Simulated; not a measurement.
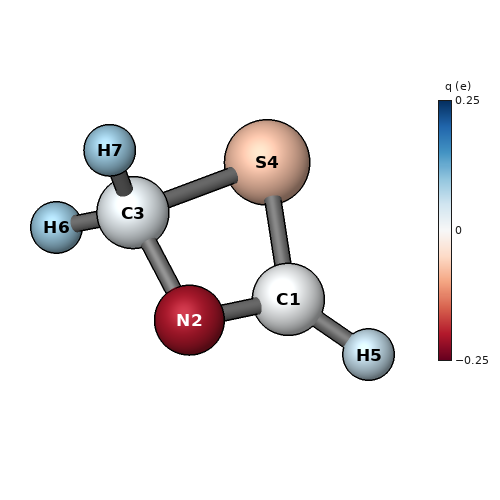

Atoms are coloured by their Mulliken charges. Computed geometry: PBE-D4/def2-SVP optimisation. No frequency run is at hand to confirm it as a minimum. Level of theory: RKS PBE-D4/def2-SVP.

Give the Mulliken charges atom by atom.

| atom | value (e) |
| --- | --- |
| C1 | 0.01 |
| N2 | −0.20 |
| C3 | 0.02 |
| S4 | −0.07 |
| H5 | 0.06 |
| H6 | 0.09 |
| H7 | 0.09 |

Mulliken values depend strongly on the basis set and can even reverse the polarity of a bond.

Time and hardware: the run behind this (7 atoms in its input) took 12 s of wall time on 2 threads of Arm Neoverse V1. The host was shared with other jobs. The program was a development build.
